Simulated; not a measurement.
# YWF3: what a guessed cell relaxes into, part 3 of 3

The task: take a trial cell of YWF3 to zero force and stress.

DFT PBE, scalar-relativistic, plane waves, PAW. Earlier steps stand in the parts before.

## (4) Full relaxation

The end of the coarse run is made exact in the group found at a tolerance of 0.06 Å and reduced to its primitive cell.

The input, input.yaml:

```yaml
crystal:
  lattice:
    - [4.2902771392, 0.0, 0.0]
    - [0.0, 4.2902771392, 0.0]
    - [0.0, 0.0, 4.2902771392]
  atoms:
    - { symbol: "Y", position: [0.0, 0.0, 0.0] }
    - { symbol: W, position: [0.5, 0.5, 0.5] }
    - { symbol: F, position: [0.5, 0.5, 0.0] }
    - { symbol: F, position: [0.0, 0.5, 0.5] }
    - { symbol: F, position: [0.5, 0.0, 0.5] }
basis:
  ecutwfc: 420
kpoints:
  mp_grid: { grid: [10, 10, 10] }
hamiltonian:
  xc: pbe
scf:
  occupations: { method: gaussian, width: 0.1 }
output:
  forces: true
  stress: true
  eigenvalues: true
  write_density: true
  write_potential: true
  elf: true
  volumetric_format: npy
relax:
  adjacent_minimum: "off"
  f_tol: 0.01
  max_steps: 80
  cell: { stress_tol: 0.05 }
```

Run with:

```sh
> dft run input.yaml --threads 1 --pin off --max-ram 2048MiB --backend cpu --events-out ev --progress --plain --runs-dir out
```

Standard output, shortened:

```text
Warning: RAYON_NUM_THREADS=1 ignored (pool sized by the plan → 1); use --threads N
[...]
Pseudopotentials: kind: paw
Pseudopotential: Y, paw, valence charge 11, recommended cutoff 420 eV (normal), Y.paw
Pseudopotential: W, paw, valence charge 14, recommended cutoff 420 eV (normal), W.paw
Pseudopotential: F, paw, valence charge 7, recommended cutoff 420 eV (normal), F.paw
Functional definition: PBE
[...]
Crystal: 5 atoms, lattice volume = 78.969 Å³
[...]
  cell:  # Å, volume = 79.4638 Å³
    - [4.299221475642485, 9.554418083483553e-35, 6.419766481290786e-35]
    - [9.554418083483553e-35, 4.299221475642485, 0.0]
    - [6.419766481290786e-35, 0.0, 4.299221475642485]
  atoms:
    - { symbol: Y, position: [1.975185164118322e-34, -5.98540958823734e-36, -2.99270479411867e-35] }
    - { symbol: W, position: [0.5, 0.5, 0.5] }
    - { symbol: F, position: [0.5, 0.5, 1.4963523970593347e-35] }
    - { symbol: F, position: [-1.9153310682359488e-34, 0.5, 0.5] }
    - { symbol: F, position: [0.5, -5.985409588237338e-36, 0.5] }
```

It took 20 s on 1 thread of Arm Neoverse V2, shared host; peak memory 0.41 GiB.

Step by step:

```
step  energy from step 1 (eV/cell)  largest force component (eV/Å)  pressure (GPa)  volume (Å³)
   1                        0.0000                          0.0000            0.56        78.97
   2                        0.0007                          0.0000           -0.04        79.46
   3                       -0.0008                          0.0000            0.00        79.46
```

Step 1 is the start. Step 3 repeats the geometry before it on a plane-wave basis chosen anew for that cell, so its energy need not be comparable with the rows above.

|  | before | after | change |
| --- | --- | --- | --- |
| a (Å) | 4.290 | 4.299 | +0.2 % |
| b (Å) | 4.290 | 4.299 | +0.2 % |
| c (Å) | 4.290 | 4.299 | +0.2 % |
| volume (Å³/atom) | 15.79 | 15.89 | +0.6 % |
| shortest distance (Å) | 2.145 | 2.150 | +0.2 % |
| space group (0.01 Å) | Pm-3m | Pm-3m | same |

Forces and stress were held to the start's 48 operations: a distortion of lower symmetry was not tested.

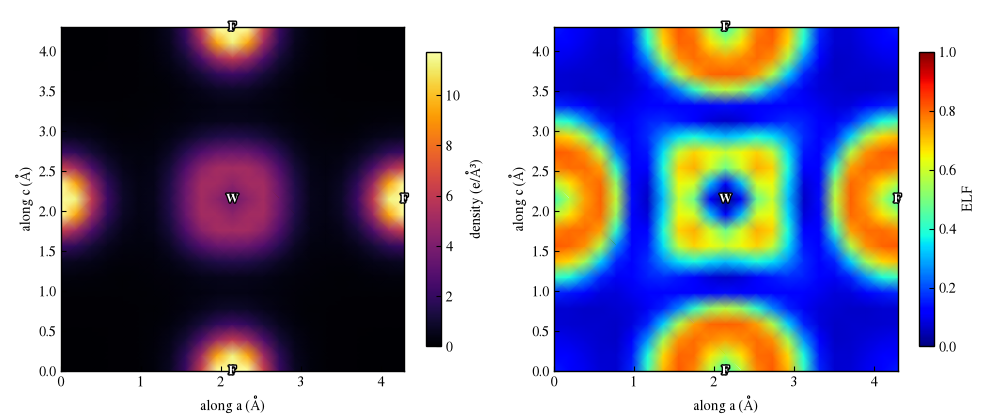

Density (left) and ELF (right) in a lattice plane of the grid's cell (edges 4.30 and 4.30 Å, at 0.500 of the third edge), which holds W and F. Only atoms in the plane are labelled; the density scale stops at 11.73 e/Å³. Both are smooth fields of the valence electrons: close to the nuclei they are not physical.

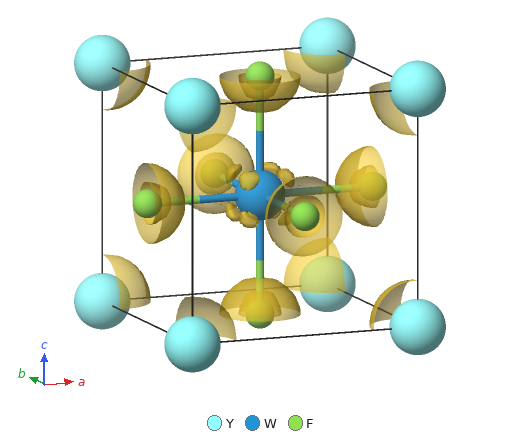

Surface of ELF = 0.76, drawn in one cell.

Outside the cores ELF peaks at 0.82 in the shell around F, 0.6 Å from F.

## (5) Results

What follows sums up all 3 parts. Changes of volume or cell count from the first structure of part 1.

```
                                                              quantity                                                                      value
                                symmetry at the end (tolerance 0.05 Å)                                                space group Pm-3m (No. 221)
                                                     conventional cell  a = 4.299 Å, b = 4.299 Å, c = 4.299 Å, α = 90.00°, β = 90.00°, γ = 90.00°
                                                                volume                                                              15.89 Å³/atom
energy over the elements (uncorrected; H, N, O, F and Cl as molecules)                                                              -0.85 eV/atom
                                                       gap on the mesh                                                               none (metal)
```

What this shows: The space group Pm-3m (No. 221) is kept, and the volume per atom grows by 18.4 % from the first guess. It lies below the elements, which doesn't yet make it stable: competing phases were not computed in this session. No finished test with a distortion of lower symmetry is shown, so the end may be a saddle point. The runs treat W without spin-orbit coupling. Some metallic runs here have no spin polarisation while others do, so their energies compare only roughly. Other magnetic orders were not searched.
